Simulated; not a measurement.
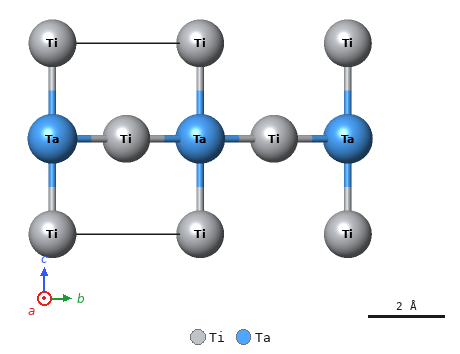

Starting structure of crystalline TaTi4 (a generated structure, set up in P6/mmm) (coarse preliminary run). A ball-and-stick model of the cell of the calculation, repeated 1 × 2 × 1 with one cell outlined, seen along the a axis.

All numbers below come from an electronic-structure code, DFT PBE, scalar-relativistic, plane waves, PAW.

The input:
```yaml
crystal:
  lattice:
    - [4.5367438, 0.0, 0.0]
    - [-2.2683719, 3.92893538, 0.0]
    - [0.0, 0.0, 5.07712769]
  atoms:
    - { symbol: Ti, position: [0.5, 0.0, 0.5] }
    - { symbol: Ti, position: [0.0, 0.5, 0.5] }
    - { symbol: Ti, position: [0.5, 0.5, 0.5] }
    - { symbol: Ti, position: [0.0, 0.0, 0.0] }
    - { symbol: Ta, position: [0.0, 0.0, 0.5] }
basis:
  ecutwfc: 420
kpoints:
  mp_grid: { grid: [6, 6, 4] }
hamiltonian:
  xc: pbe
scf:
  occupations: { method: gaussian, width: 0.1 }
  lower_state_search: "off"
output:
  forces: true
  stress: true
  eigenvalues: true
relax:
  adjacent_minimum: "off"
  f_tol: 0.04
  max_steps: 70
  cell: { stress_tol: 0.4 }
```

Command:
```bash
dft run input.yaml --threads 1 --pin off --max-ram 2560MiB --backend cpu --events-out ev --progress --plain --runs-dir out
```

**Predict the outcome.**

The atoms keep their places relative to the cell (all moves are under 0.005 Å). The drawn cell changes as follows: a = b 4.537 → 5.453 Å (+20.2 %), c 5.077 → 4.735 Å (−6.7 %); the volume changes by +34.7 %. Near-neighbour distances that change, for instance: Ti1–Ti2 2.268 → 2.726 Å, Ti1–Ta5 2.268 → 2.726 Å, Ti4–Ta5 2.539 → 2.367 Å. The space group stays P6/mmm (No. 191). After 7 accepted moves (9 points after the start) the energy has fallen by 5.844 eV per cell of the calculation. All forces vanish by symmetry, so only the cell relaxes. Pressure: 45.23 GPa at the start and 0.16 GPa at the end. At 2 points the geometry stayed and the basis and grid were re-selected for the new cell (energy shift of 0.178 eV per cell of the calculation at most each time).

Final geometry:

```xyz
5
Lattice="5.4529 0.0000 0.0000 -2.7264 4.7223 0.0000 0.0000 0.0000 4.7350" Properties=species:S:1:pos:R:3 pbc="T T T"
Ti    2.7264    0.0000    2.3675
Ti   -1.3632    2.3612    2.3675
Ti    1.3632    2.3612    2.3675
Ti    5.4529    0.0000    0.0000
Ta    5.4529    0.0000    2.3675
```

After the run, drawn alike:

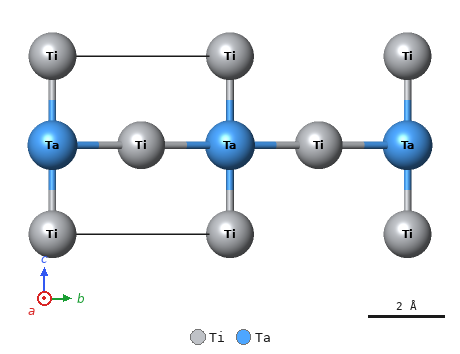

Run time: the PBE cell relaxation behind this (5 atoms in its input) needed 26 s of wall time on one thread of Intel Xeon 6975P-C (Granite Rapids), with a peak memory of 0.47 GiB. The host was shared, so the time is rough. The program was a development build.
